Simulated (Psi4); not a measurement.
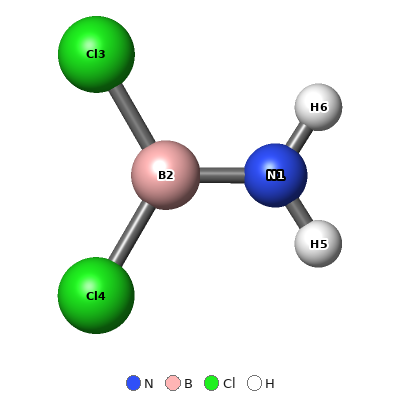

Geometry used (BNH₂Cl₂, SMILES NB(Cl)Cl).

Unscaled harmonic wavenumbers and double-harmonic intensities, SVWN-RPA/6-31G(d) with Psi4, at a geometry relaxed at this level, isolated molecule. Lorentzian lines of 16 cm⁻¹ full width. Close modes add up in the curve.

> Predict the infrared spectrum.

The most intense lines lie at 1067.2 cm⁻¹ (335.2 km/mol), 1584.0 cm⁻¹ (224.5 km/mol) and 511.4 cm⁻¹ (180.2 km/mol). It has no imaginary mode, so it is a minimum.

| cm⁻¹ | km/mol |
| --- | --- |
| 239.2 | 1.3 |
| 304.3 | 0.2 |
| 454.4 | 55.0 |
| 511.4 | 180.2 |
| 558.4 | 16.7 |
| 566.4 | 0.0 |
| 771.0 | 41.9 |
| 1067.2 | 335.2 |
| 1362.4 | 93.1 |
| 1584.0 | 224.5 |
| 3520.7 | 69.8 |
| 3625.0 | 46.6 |

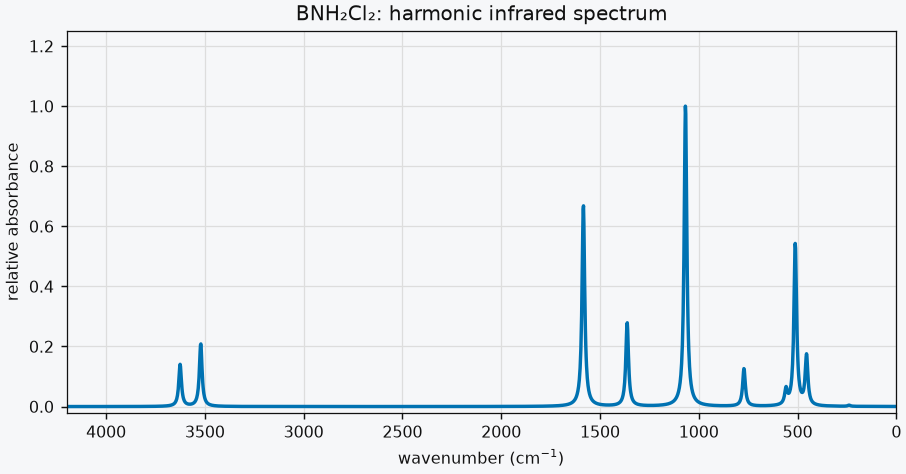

Known limits of this run: double-zeta basis.

The Psi4 run behind this (6 atoms in its input) took 29 s of wall time on one thread of Intel Xeon 6975P-C (Granite Rapids). Launch command: `psi4 -n 1 job.inp job.out`. The host was shared, so the time is rough.
